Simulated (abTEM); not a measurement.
# How KNiF₃ diffracts electrons along [001]

KNiF₃, cubic, space group Pm3̄m (No. 221); a = 4.077 Å. A parallel beam of 200 keV electrons enters along [001]; the intensities behind ever thicker crystals come from a multislice simulation (abTEM) with the atoms at rest. Each diffracted beam stands for itself alone; its equivalents by symmetry are as strong.

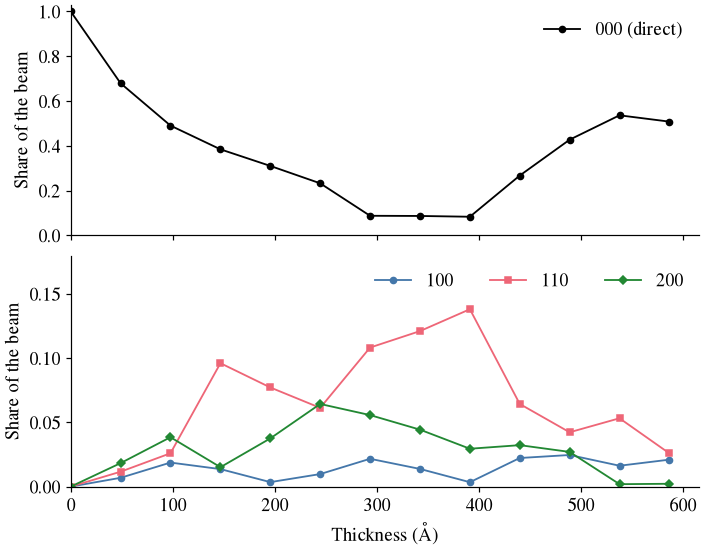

The direct beam falls to 8 % near 391 Å and is back at 54 % near 538 Å. Electrons scatter so strongly that those in the diffracted beams are scattered back again; in thick crystals intensity swings to and fro between the beams. The strongest diffracted beam, 110, reaches 13.8 % at 391 Å. The potential includes the change by bonding. With free atoms instead, the largest difference among the thicknesses shown is on 000 at 196 Å: 25.3 instead of 31.0 %. The points lie 49 Å apart, so quicker swings would not show.

The run (abTEM, diffraction pattern, KNiF3) took 7.2 s on 1 thread of Arm Neoverse V2, shared host.
